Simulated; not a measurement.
# How bonds meet in amorphous 79HfO₂–21Al₂O₃ (mol %)

Amorphous 79HfO₂–21Al₂O₃ (mol %) at 7.53 g/cm³. The cell comes from a melt at 5000 K, run with the pair potential of Pedone and co-workers (2006) and cooled to 300 K at 50 K/ps; then Hf took the place of Zr. After that cell and atoms were relaxed with PBE, which took the density from 7.07 to 7.53 g/cm³.

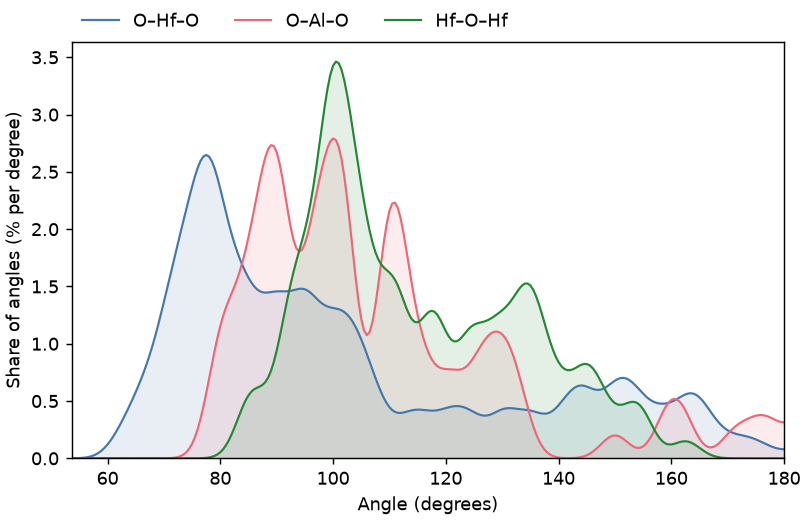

The O–Hf–O angles average 102.6° with a standard deviation of 30.1°; 11 of the 19 Hf atoms have six neighbours and 8 seven, counted to 2.9 Å. The O–Al–O angles average 107.6° with a standard deviation of 22.8°; 5 of the 10 Al atoms have four neighbours and 5 five, counted to 2.1 Å. The Hf–O–Hf angles average 114.6° with a standard deviation of 18.6°. The curves are smoothed by 2.5°.

Unless a measurement is named, the values are calculated.

The run (cell relaxation, PBE, Hf19Al10O53, 82 atoms, k-mesh 1×1×1, cutoff 420 eV) took 6.1 min on 4 threads of Arm Neoverse N1, shared host.
